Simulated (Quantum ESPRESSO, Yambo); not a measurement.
Related calculations, starting from InSe (GaSe-type monolayer).

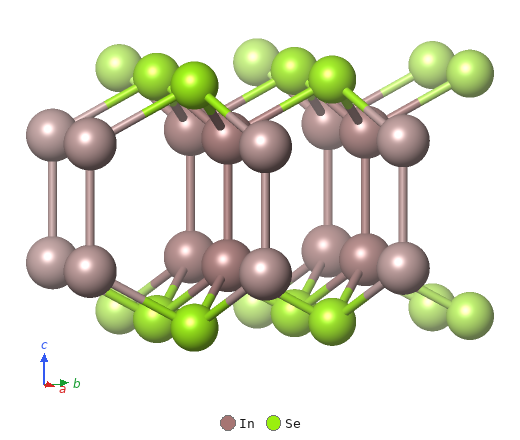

The structure (indium brown, selenium green). 2×2×1 cells are drawn. Some periodic images of atoms are drawn too.

The cell holds 4 atoms: 2 In and 2 Se. Cell: a = 4.088 Å, b = 4.088 Å, c = 19.000 Å, α = 90.0°, β = 90.0°, γ = 120.0°. Vacuum lies along c.

```
In Se
1.0
     4.08814    0.00000    0.00000
    -2.04407    3.54044    0.00000
     0.00000    0.00000   19.00000
In Se
2 2
Direct
  0.33333 0.66667 0.57435
  0.33333 0.66667 0.42565
  0.66667 0.33333 0.64136
  0.66667 0.33333 0.35864
```

The structure was relaxed with PBE. The runs that relaxed it are not among those shown.

Binding of the lowest exciton below the direct gap on several meshes. Program: Yambo 5.3.0.

```tsv
run	100 / in-plane k points	binding (eV)
15×15×1	0.4444	0.571
12×12×1	0.6944	0.606
6×6×1	2.778	0.774
```

**Question.** Fit the values against 100 / in-plane k points by a straight line and predict the withheld run, 9×9×1 (100 / in-plane k points = 1.235). How good is the prediction?

Least squares: the means are x = 1.306 and y = 0.650 eV; Σ(x − x̄)(y − ȳ) = 0.278 and Σ(x − x̄)² = 3.282, so the slope is 0.0847.

binding: 0.539 +0.0847 x eV, with an r.m.s. residual of 0.006 eV. It predicts 0.644 eV; the run gave 0.677 eV, a miss of +0.033 eV, 16 % of the range of the series. The form is too simple for this series.

With all rows in place the slope between neighbours lies between +0.06293 and +0.1404, so the series is no line and its intercept is not to be trusted; the two rows nearest to it give 0.508 eV.

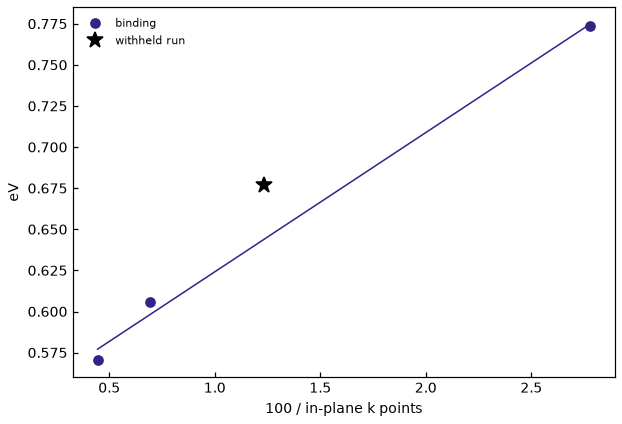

The fit and the withheld run.

Limits: not at the basis limit; no spin-orbit coupling.

Measured cost of this study's runs, whether or not they are used above (PBE, InSe, 4 atoms, cutoff 104 Ry), on shared hosts:

| program | run | k-mesh | bands | hardware | wall time |
| --- | --- | --- | --- | --- | --- |
| Quantum ESPRESSO's pw.x | SCF | 9×9×1 | – | 8 MPI ranks of Arm Neoverse V2 | 85 s |
| Quantum ESPRESSO's pw.x | states at fixed density | 9×9×1 | 77 | 8 MPI ranks of Arm Neoverse V2 | 28 s |
| Quantum ESPRESSO's pw.x | states at fixed density | 12×12×1 | 77 | 8 MPI ranks of Arm Neoverse V2 | 44 s |
| Quantum ESPRESSO's pw.x | states at fixed density | 15×15×1 | 77 | 8 MPI ranks of Arm Neoverse V2 | 59 s |

Each time is that of one step. Some steps read the files of earlier runs, which need not all be listed here.

[Paths, hosts, dates, memory and timing lines, banners, echoed tables and standing remarks are left out of the program output.]

[Logs are printed without paths, hosts, clocks, repeated set-up lines and the standing remarks that a program may print on its own settings, such as how far it seeks lower states.]

[Runs of the session that timed out or met a known fault of the program may be left out.]

[Hosts, paths, dates, database ids (printed as entryN), source tags and the programs' standing remarks are cut or masked in the printed files.]

[This study's Quantum ESPRESSO runs used version 7.5.]
